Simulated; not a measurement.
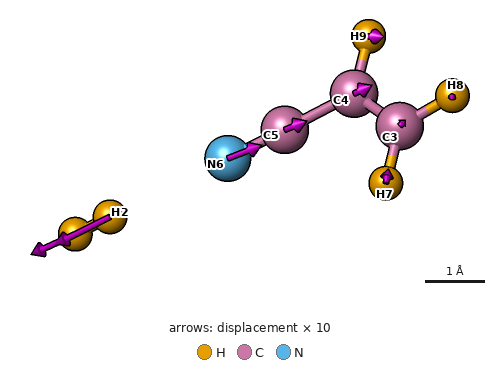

A relaxation of C$_{3}$H$_{5}$N. The starting structure is drawn; purple arrows show the displacements, magnified 10 times. The two geometries are superimposed by the best rigid fit.

The picture is a ball-and-stick view, seen from a free direction.

All numbers below come from RKS PBE0-D4/def2-TZVP.

Input file:
```yaml
crystal:
  periodic: [false, false, false]
  atoms:
    - {symbol: H, position_ang: [-0.512750, -1.646842, -4.334430]}
    - {symbol: H, position_ang: [-0.468192, -1.350336, -3.624361]}
    - {symbol: C, position_ang: [0.219147, 0.264627, 2.188490]}
    - {symbol: C, position_ang: [0.215407, 0.880052, 0.986209]}
    - {symbol: C, position_ang: [-0.052826, 0.202982, -0.244973]}
    - {symbol: N, position_ang: [-0.270993, -0.333356, -1.266200]}
    - {symbol: H, position_ang: [0.011849, -0.812075, 2.286209]}
    - {symbol: H, position_ang: [0.432949, 0.834289, 3.105420]}
    - {symbol: H, position_ang: [0.425309, 1.960660, 0.903535]}
basis:
  gaussian: {orbitals: def2-TZVP}
hamiltonian: {xc: pbe0, dispersion: d4}
relax: {f_tol: 0.005, max_steps: 200}
```

Run as
```bash
dft run in.yaml --threads 4 --pin off --events-out ev --progress --plain --max-ram 9574MiB
```

### Which element moves most?

Hydrogen: up to 0.12 Å, against 0.07 Å for nitrogen.

### Describe the change and its energy.

The atom that moves furthest after the best rigid fit is H2 (0.12 Å). Largest moves by element: H 0.12 Å, N 0.07 Å, C 0.05 Å. Among the contacts that change: H1–H2 0.771 → 0.748 Å, C5–N6 1.174 → 1.152 Å, C3–C4 1.351 → 1.329 Å, C3–H7 1.101 → 1.083 Å. Over 5 accepted moves (6 points after the start) the energy falls by 7.15 kJ/mol. Largest force component: 2.2 eV/Å at the start, 0.0031 eV/Å at the end. The line search rejected the trial step at point 3 of the run, counted from 0. The run took 5.5 s on 4 threads of Intel Xeon 6975P-C (shared host).

Limits of the set-up: the start holds two separate molecules, 2.6 Å apart at their closest, whose relative position is a soft coordinate.
